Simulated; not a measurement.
# A breaking trace: 1,4-phenylene with thiolate ends, between Au (111) faces with adatoms, part 4 of 5

Wanted: the geometry, energy and conductance at each step of a pull.

DFT PBE, plane waves, PAW; relaxation of a junction, electrodes held but for their tips (the session's first sound run).

So far, conductance of the junction (G₀): step 3 (the open system, displacement -1.2 Å) 0.659; step 5 (displacement -0.6 Å) 0.522; step 7 (displacement 0 Å) 0.430.

### 8. Relaxation of the scattering region, displacement 0.5 Å

This step: DFT PBE, plane waves, PAW; relaxation of a junction, electrodes held but for their tips.

The electrodes are moved to a displacement of 0.5 Å, starting from the last relaxed geometry, with the added length put in thirds behind each tip atom and into one gap between the tips; the free atoms then relax.

The cell differs from the one that the last finished run ended in (c 22.406 → 22.906 Å).

The input, input.yaml:

```yaml
crystal:
  lattice:
    - [8.8246926292, 0.0, 0.0]
    - [4.4123463146, 7.6424079975, 0.0]
    - [0.0, 0.0, 22.9059468315]
  atoms:
    - { symbol: Au, position: [0.833333333, 0.833333333, 0.0] }
    - { symbol: Au, position: [0.833333333, 0.166666667, 0.0] }
    - { symbol: Au, position: [0.833333333, 0.5, 0.0] }
    - { symbol: Au, position: [0.166666667, 0.833333333, 0.0] }
    - { symbol: Au, position: [0.166666667, 0.166666667, 0.0] }
    - { symbol: Au, position: [0.166666667, 0.5, 0.0] }
    - { symbol: Au, position: [0.5, 0.833333333, 0.0] }
    - { symbol: Au, position: [0.5, 0.166666667, 0.0] }
    - { symbol: Au, position: [0.5, 0.5, 0.0] }
    - { symbol: Au, position: [0.944444444, 0.944444444, 0.104853867] }
    - { symbol: Au, position: [0.944444444, 0.277777778, 0.104853867] }
    - { symbol: Au, position: [0.944444444, 0.611111111, 0.104853867] }
    - { symbol: Au, position: [0.277777778, 0.944444444, 0.104853867] }
    - { symbol: Au, position: [0.277777778, 0.277777778, 0.104853867] }
    - { symbol: Au, position: [0.277777778, 0.611111111, 0.104853867] }
    - { symbol: Au, position: [0.611111111, 0.944444444, 0.104853867] }
    - { symbol: Au, position: [0.611111111, 0.277777778, 0.104853867] }
    - { symbol: Au, position: [0.611111111, 0.611111111, 0.104853867] }
    - { symbol: Au, position: [0.055555556, 0.055555556, 0.209707736] }
    - { symbol: Au, position: [0.055555556, 0.388888889, 0.209707736] }
    - { symbol: Au, position: [0.055555556, 0.722222222, 0.209707736] }
    - { symbol: Au, position: [0.388888889, 0.055555556, 0.209707736] }
    - { symbol: Au, position: [0.388888889, 0.388888889, 0.209707736] }
    - { symbol: Au, position: [0.388888889, 0.722222222, 0.209707736] }
    - { symbol: Au, position: [0.722222222, 0.055555556, 0.209707736] }
    - { symbol: Au, position: [0.722222222, 0.388888889, 0.209707736] }
    - { symbol: Au, position: [0.722222222, 0.722222222, 0.209707736] }
    - { symbol: Au, position: [0.49916898, 0.493103369, 0.31066856] }
    - { symbol: S, position: [0.538328175, 0.288661666, 0.380838961] }
    - { symbol: C, position: [0.516884936, 0.408305217, 0.444338293] }
    - { symbol: C, position: [0.66668692, 0.390104619, 0.472985847] }
    - { symbol: C, position: [0.649970703, 0.480386706, 0.531431462] }
    - { symbol: C, position: [0.482891677, 0.591631551, 0.555457203] }
    - { symbol: C, position: [0.333117188, 0.609904859, 0.519486941] }
    - { symbol: C, position: [0.349766347, 0.51973218, 0.468306548] }
    - { symbol: S, position: [0.461312275, 0.711114217, 0.619033938] }
    - { symbol: H, position: [0.795239409, 0.304447354, 0.454134632] }
    - { symbol: H, position: [0.765076327, 0.467095602, 0.553742612] }
    - { symbol: H, position: [0.204606244, 0.69558838, 0.545588822] }
    - { symbol: H, position: [0.234504287, 0.533440803, 0.445958976] }
    - { symbol: Au, position: [0.501021668, 0.506763426, 0.689299472] }
    - { symbol: Au, position: [0.277777778, 0.277777778, 0.790292264] }
    - { symbol: Au, position: [0.277777778, 0.611111111, 0.790292264] }
    - { symbol: Au, position: [0.277777778, 0.944444444, 0.790292264] }
    - { symbol: Au, position: [0.611111111, 0.277777778, 0.790292264] }
    - { symbol: Au, position: [0.611111111, 0.611111111, 0.790292264] }
    - { symbol: Au, position: [0.611111111, 0.944444444, 0.790292264] }
    - { symbol: Au, position: [0.944444444, 0.277777778, 0.790292264] }
    - { symbol: Au, position: [0.944444444, 0.611111111, 0.790292264] }
    - { symbol: Au, position: [0.944444444, 0.944444444, 0.790292264] }
    - { symbol: Au, position: [0.388888889, 0.388888889, 0.895146133] }
    - { symbol: Au, position: [0.388888889, 0.722222222, 0.895146133] }
    - { symbol: Au, position: [0.388888889, 0.055555556, 0.895146133] }
    - { symbol: Au, position: [0.722222222, 0.388888889, 0.895146133] }
    - { symbol: Au, position: [0.722222222, 0.722222222, 0.895146133] }
    - { symbol: Au, position: [0.722222222, 0.055555556, 0.895146133] }
    - { symbol: Au, position: [0.055555556, 0.388888889, 0.895146133] }
    - { symbol: Au, position: [0.055555556, 0.722222222, 0.895146133] }
    - { symbol: Au, position: [0.055555556, 0.055555556, 0.895146133] }
kpoints:
  mp_grid: { grid: [2, 2, 1] }
scf:
  occupations: { method: fermi_dirac, width: 0.1 }
hamiltonian:
  xc: pbe
relax:
  constraints:
    - { sites: [0, 1, 2, 3, 4, 5, 6, 7, 8, 9, 10, 11, 12, 13, 14, 15, 16, 17, 18, 19, 20, 21, 22, 23, 24, 25, 26, 41, 42, 43, 44, 45, 46, 47, 48, 49, 50, 51, 52, 53, 54, 55, 56, 57, 58] }
  f_tol: 0.05
  max_steps: 45
```

Command:

```sh
dft run input.yaml --threads 16 --pin off --max-ram 61440MiB --backend cuda --events-out ev --progress --plain --runs-dir out --max-vram 78GiB
```

Numbers of over 12 decimals in the logs are rounded to 6 here.

Output:

```text
[...]
Crystal: 59 atoms, lattice volume = 1544.821 Å³
Basis set: ecut = 420 eV, 30191 PW (Γ), exchange–correlation on 120×120×320 points (8 copies of the dense FFT grid, shifted against one another)
Bands: 560, of which v1, the nominal top of the filled ones, is band 467 counted from 1 (466 counted from 0)
Symmetry: 1 space group operations
[...]
k-points: 4
[...]
- { symbol: C, position: [0.404528, 0.576941, 0.449094] }
    - { symbol: S, position: [0.319958, 0.659122, 0.619923] }
    - { symbol: H, position: [0.802357, 0.244479, 0.494644] }
    - { symbol: H, position: [0.668298, 0.364413, 0.590968] }
    - { symbol: H, position: [0.197661, 0.755422, 0.505341] }
    - { symbol: H, position: [0.331713, 0.635486, 0.409019] }
[...]
- { symbol: Au, position: [0.722222, 0.055555556, 0.895146] }
    - { symbol: Au, position: [0.055556, 0.388889, 0.895146] }
    - { symbol: Au, position: [0.055556, 0.722222, 0.895146] }
    - { symbol: Au, position: [0.055556, 0.055555556, 0.895146] }
```

Run time: 25 s. Hardware: 1 × NVIDIA GB200 with 16 threads of Arm Neoverse V2, shared host; peak memory 1.6 GiB; 72 s of CPU time.

Relaxation path:

```tsv
step	energy less that of the first step (eV)	largest force component (eV/Å)
1	0.0000	3.1446
2	-0.6364	1.3855
3	-0.7962	0.6964
4	-0.8235	0.0596
5	-0.8235	0.0597
6	-0.8260	0.0371
7	-0.8307	0.0715
8	-0.8339	0.1899
9	-0.8470	0.1317
10	-0.8692	0.1136
11	-0.8838	0.1586
12	-0.8904	0.3226
13	-0.9045	0.1169
14	-0.9150	0.0291
15	-0.9208	0.1483
16	-0.9238	0.1682
17	-0.9290	0.0622
18	-0.9318	0.0122
19	-0.9337	0.1015
20	-0.9353	0.0520
21	-0.9367	0.0062
```

The atoms that moved most (Å):

```tsv
atom	dx	dy	dz	length
H38	-1.307	-0.785	0.853	1.747
H40	1.308	0.780	-0.846	1.742
S29	1.481	0.399	-0.018	1.534
S36	-1.477	-0.397	0.020	1.529
H37	-0.202	-0.458	0.928	1.054
H39	0.203	0.457	-0.922	1.049
C32	-0.734	-0.439	0.446	0.965
C35	0.736	0.437	-0.440	0.962
```

The largest force component on a free atom ends at 0.006 eV/Å, under the limit of 0.05. 

### 9. Transmission between the leads, displacement 0.5 Å

This step: DFT PBE, plane waves, PAW; transmission of a junction between electrodes.

The transmission is computed for this geometry in the same way.

Edit input.yaml of step 8 so:

```diff
@@ -33,16 +33,16 @@
     - { symbol: Au, position: [0.722222222, 0.722222222, 0.209707736] }
-    - { symbol: Au, position: [0.49916898, 0.493103369, 0.31066856] }
-    - { symbol: S, position: [0.538328175, 0.288661666, 0.380838961] }
-    - { symbol: C, position: [0.516884936, 0.408305217, 0.444338293] }
-    - { symbol: C, position: [0.66668692, 0.390104619, 0.472985847] }
-    - { symbol: C, position: [0.649970703, 0.480386706, 0.531431462] }
-    - { symbol: C, position: [0.482891677, 0.591631551, 0.555457203] }
-    - { symbol: C, position: [0.333117188, 0.609904859, 0.519486941] }
-    - { symbol: C, position: [0.349766347, 0.51973218, 0.468306548] }
-    - { symbol: S, position: [0.461312275, 0.711114217, 0.619033938] }
-    - { symbol: H, position: [0.795239409, 0.304447354, 0.454134632] }
-    - { symbol: H, position: [0.765076327, 0.467095602, 0.553742612] }
-    - { symbol: H, position: [0.204606244, 0.69558838, 0.545588822] }
-    - { symbol: H, position: [0.234504287, 0.533440803, 0.445958976] }
-    - { symbol: Au, position: [0.501021668, 0.506763426, 0.689299472] }
+    - { symbol: Au, position: [0.5037234337, 0.4995552254, 0.3034690025] }
+    - { symbol: S, position: [0.6800713525, 0.3408210968, 0.38006148] }
+    - { symbol: C, position: [0.5760112672, 0.4319794963, 0.4452028484] }
+    - { symbol: C, position: [0.6700070242, 0.3561622648, 0.4973257619] }
+    - { symbol: C, position: [0.5954910047, 0.4229627715, 0.550892443] }
+    - { symbol: C, position: [0.4240092574, 0.5679274498, 0.5547833521] }
+    - { symbol: C, position: [0.3300144019, 0.643744244, 0.502660542] }
+    - { symbol: C, position: [0.4045283706, 0.5769410413, 0.4490939702] }
+    - { symbol: S, position: [0.3199576092, 0.6591224611, 0.6199226016] }
+    - { symbol: H, position: [0.8023573977, 0.2444792799, 0.4946438081] }
+    - { symbol: H, position: [0.6682980489, 0.3644131009, 0.590968351] }
+    - { symbol: H, position: [0.1976610856, 0.7554218145, 0.5053410152] }
+    - { symbol: H, position: [0.3317131798, 0.6354857106, 0.4090187935] }
+    - { symbol: Au, position: [0.4962760248, 0.5004500472, 0.6965280245] }
     - { symbol: Au, position: [0.277777778, 0.277777778, 0.790292264] }
@@ -66,3 +66,3 @@
 kpoints:
-  mp_grid: { grid: [2, 2, 1] }
+  mp_grid: { grid: [4, 4, 1] }
 scf:
@@ -71,6 +71,10 @@
   xc: pbe
-relax:
-  constraints:
-    - { sites: [0, 1, 2, 3, 4, 5, 6, 7, 8, 9, 10, 11, 12, 13, 14, 15, 16, 17, 18, 19, 20, 21, 22, 23, 24, 25, 26, 41, 42, 43, 44, 45, 46, 47, 48, 49, 50, 51, 52, 53, 54, 55, 56, 57, 58] }
-  f_tol: 0.05
-  max_steps: 45
+output:
+  transmission:
+    leads: [[50, 8]]
+    e_range: [-0.42, 0.42]
+    de: 0.035
+    kmesh: [4, 4]
+  write_potential: true
+  write_density: true
+  volumetric_format: npy
```

Output:

```text
[...]
Crystal: 59 atoms, lattice volume = 1544.821 Å³
Basis set: ecut = 420 eV, 30191 PW (Γ)
Bands: 560, of which v1, the nominal top of the filled ones, is band 467 counted from 1 (466 counted from 0)
Symmetry: 1 space group operations
[...]
k-points: 10 of 16 (time reversal used)
[...]
transmission: 297 of 320 steps passed
[...]
SCF converged after 10 iterations
[...]
--- Transmission ---
  basis      : 595 plane waves across, 32 finite elements along
  points     : 10, standing for a mesh of 4 x 4
  on the GPU : 10 of these points
[...]
filled         : 50.0 meV under the level at which it is neutral
    channels       : 7.437500e0 a spin
[...]
junction   : crystal 0 to crystal 0, 0.50 to 21.01 Å
    transmission   : 5.784574e-1 a spin
[...]
resistance     : 1.3861e-2 Ω µm² beyond half of each lead's own
```

Wall time 1.9 min (1 × NVIDIA GB200 with 16 threads); peak memory 9.3 GiB; 15 min of CPU time.

The transmission, one spin by energy, zero at the Fermi level:

```tsv
energy (eV)	transmission, one spin
-0.420	0.0761
-0.315	0.125
-0.245	0.206
-0.140	0.596
-0.070	0.975
-0.035	0.818
0.000	0.579
0.035	0.405
0.140	0.114
0.245	0.0543
0.315	0.0430
0.420	0.0288
```

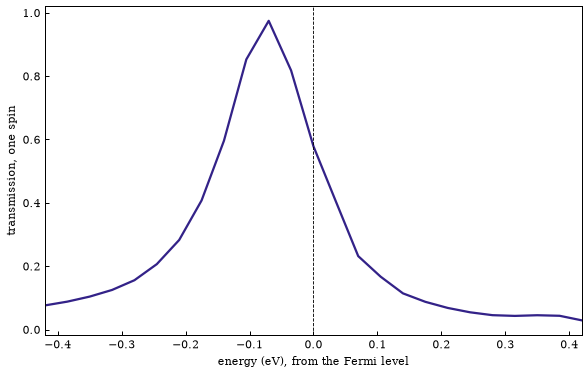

Transmission, one spin, plotted against energy.

The conductance is 0.580 G₀. The conductance is 1.3 times that of the last run that gave one. The lead's Hamiltonian steps by 41.2 meV, which the program calls too much for a lead. The largest term of the program's error estimate is 71 %, from the steps of its leads' Hamiltonians or their offsets.

### 10. Relaxing the junction, displacement 1 Å

This step: DFT PBE, plane waves, PAW; relaxation of a junction, electrodes held but for their tips.

The electrodes are moved to a displacement of 1.0 Å, starting from the last relaxed geometry, with the added length put in thirds behind each tip atom and into one gap between the tips; the free atoms then relax.

The cell differs from the one that the last finished run ended in (c 22.906 → 23.406 Å).

The input, input.yaml:

```yaml
crystal:
  lattice:
    - [8.8246926292, 0.0, 0.0]
    - [4.4123463146, 7.6424079975, 0.0]
    - [0.0, 0.0, 23.4059468315]
  atoms:
    - { symbol: Au, position: [0.833333333, 0.833333333, 0.0] }
    - { symbol: Au, position: [0.833333333, 0.166666667, 0.0] }
    - { symbol: Au, position: [0.833333333, 0.5, 0.0] }
    - { symbol: Au, position: [0.166666667, 0.833333333, 0.0] }
    - { symbol: Au, position: [0.166666667, 0.166666667, 0.0] }
    - { symbol: Au, position: [0.166666667, 0.5, 0.0] }
    - { symbol: Au, position: [0.5, 0.833333333, 0.0] }
    - { symbol: Au, position: [0.5, 0.166666667, 0.0] }
    - { symbol: Au, position: [0.5, 0.5, 0.0] }
    - { symbol: Au, position: [0.944444444, 0.944444444, 0.102613969] }
    - { symbol: Au, position: [0.944444444, 0.277777778, 0.102613969] }
    - { symbol: Au, position: [0.944444444, 0.611111111, 0.102613969] }
    - { symbol: Au, position: [0.277777778, 0.944444444, 0.102613969] }
    - { symbol: Au, position: [0.277777778, 0.277777778, 0.102613969] }
    - { symbol: Au, position: [0.277777778, 0.611111111, 0.102613969] }
    - { symbol: Au, position: [0.611111111, 0.944444444, 0.102613969] }
    - { symbol: Au, position: [0.611111111, 0.277777778, 0.102613969] }
    - { symbol: Au, position: [0.611111111, 0.611111111, 0.102613969] }
    - { symbol: Au, position: [0.055555556, 0.055555556, 0.20522794] }
    - { symbol: Au, position: [0.055555556, 0.388888889, 0.20522794] }
    - { symbol: Au, position: [0.055555556, 0.722222222, 0.20522794] }
    - { symbol: Au, position: [0.388888889, 0.055555556, 0.20522794] }
    - { symbol: Au, position: [0.388888889, 0.388888889, 0.20522794] }
    - { symbol: Au, position: [0.388888889, 0.722222222, 0.20522794] }
    - { symbol: Au, position: [0.722222222, 0.055555556, 0.20522794] }
    - { symbol: Au, position: [0.722222222, 0.388888889, 0.20522794] }
    - { symbol: Au, position: [0.722222222, 0.722222222, 0.20522794] }
    - { symbol: Au, position: [0.503723434, 0.499555225, 0.304106967] }
    - { symbol: S, position: [0.680071353, 0.340821097, 0.379063269] }
    - { symbol: C, position: [0.576011267, 0.431979496, 0.442813081] }
    - { symbol: C, position: [0.670007024, 0.356162265, 0.493822541] }
    - { symbol: C, position: [0.595491005, 0.422962771, 0.553365623] }
    - { symbol: C, position: [0.424009257, 0.56792745, 0.557173414] }
    - { symbol: C, position: [0.330014402, 0.643744244, 0.499043358] }
    - { symbol: C, position: [0.404528371, 0.576941041, 0.446621081] }
    - { symbol: S, position: [0.319957609, 0.659122461, 0.620921153] }
    - { symbol: H, position: [0.802357398, 0.24447928, 0.491197879] }
    - { symbol: H, position: [0.668298049, 0.364413101, 0.592585425] }
    - { symbol: H, position: [0.197661086, 0.755421814, 0.508787269] }
    - { symbol: H, position: [0.33171318, 0.635485711, 0.407401994] }
    - { symbol: Au, position: [0.496276025, 0.500450047, 0.695890123] }
    - { symbol: Au, position: [0.277777778, 0.277777778, 0.79477206] }
    - { symbol: Au, position: [0.277777778, 0.611111111, 0.79477206] }
    - { symbol: Au, position: [0.277777778, 0.944444444, 0.79477206] }
    - { symbol: Au, position: [0.611111111, 0.277777778, 0.79477206] }
    - { symbol: Au, position: [0.611111111, 0.611111111, 0.79477206] }
    - { symbol: Au, position: [0.611111111, 0.944444444, 0.79477206] }
    - { symbol: Au, position: [0.944444444, 0.277777778, 0.79477206] }
    - { symbol: Au, position: [0.944444444, 0.611111111, 0.79477206] }
    - { symbol: Au, position: [0.944444444, 0.944444444, 0.79477206] }
    - { symbol: Au, position: [0.388888889, 0.388888889, 0.897386031] }
    - { symbol: Au, position: [0.388888889, 0.722222222, 0.897386031] }
    - { symbol: Au, position: [0.388888889, 0.055555556, 0.897386031] }
    - { symbol: Au, position: [0.722222222, 0.388888889, 0.897386031] }
    - { symbol: Au, position: [0.722222222, 0.722222222, 0.897386031] }
    - { symbol: Au, position: [0.722222222, 0.055555556, 0.897386031] }
    - { symbol: Au, position: [0.055555556, 0.388888889, 0.897386031] }
    - { symbol: Au, position: [0.055555556, 0.722222222, 0.897386031] }
    - { symbol: Au, position: [0.055555556, 0.055555556, 0.897386031] }
kpoints:
  mp_grid: { grid: [2, 2, 1] }
scf:
  occupations: { method: fermi_dirac, width: 0.1 }
hamiltonian:
  xc: pbe
relax:
  constraints:
    - { sites: [0, 1, 2, 3, 4, 5, 6, 7, 8, 9, 10, 11, 12, 13, 14, 15, 16, 17, 18, 19, 20, 21, 22, 23, 24, 25, 26, 41, 42, 43, 44, 45, 46, 47, 48, 49, 50, 51, 52, 53, 54, 55, 56, 57, 58] }
  f_tol: 0.05
  max_steps: 45
```

Output:

```text
[...]
Crystal: 59 atoms, lattice volume = 1578.542 Å³
Basis set: ecut = 420 eV, 30853 PW (Γ), exchange–correlation on 120×120×320 points (8 copies of the dense FFT grid, shifted against one another)
Bands: 560, of which v1, the nominal top of the filled ones, is band 467 counted from 1 (466 counted from 0)
Symmetry: 1 space group operations
[...]
k-points: 4
[...]
- { symbol: S, position: [0.325213, 0.625309, 0.621173] }
    - { symbol: H, position: [0.808687, 0.264171, 0.488479] }
    - { symbol: H, position: [0.684053, 0.354802, 0.585678] }
    - { symbol: H, position: [0.189930, 0.736878, 0.511615] }
    - { symbol: H, position: [0.314158, 0.646322, 0.414670] }
[...]
- { symbol: Au, position: [0.722222222, 0.055556, 0.897386031] }
    - { symbol: Au, position: [0.055556, 0.388889, 0.897386031] }
    - { symbol: Au, position: [0.055556, 0.722222222, 0.897386031] }
    - { symbol: Au, position: [0.055555556, 0.055556, 0.897386031] }
[key lines of the parts left out:]
SCF converged after 8 iterations
```

Wall time 9.8 s (1 × NVIDIA GB200 with 16 threads); peak memory 1.7 GiB.

The largest force component on a free atom ends at 0.043 eV/Å, under the limit of 0.05. 

(Continued in part 5 of 5.)

[Logs are printed without paths, hosts, clocks, repeated set-up lines and the standing remarks that a program may print on its own settings, such as how far it seeks lower states.]

[Hosts, paths, dates, database ids (printed as entryN), source tags and the programs' standing remarks are cut or masked in the printed files.]
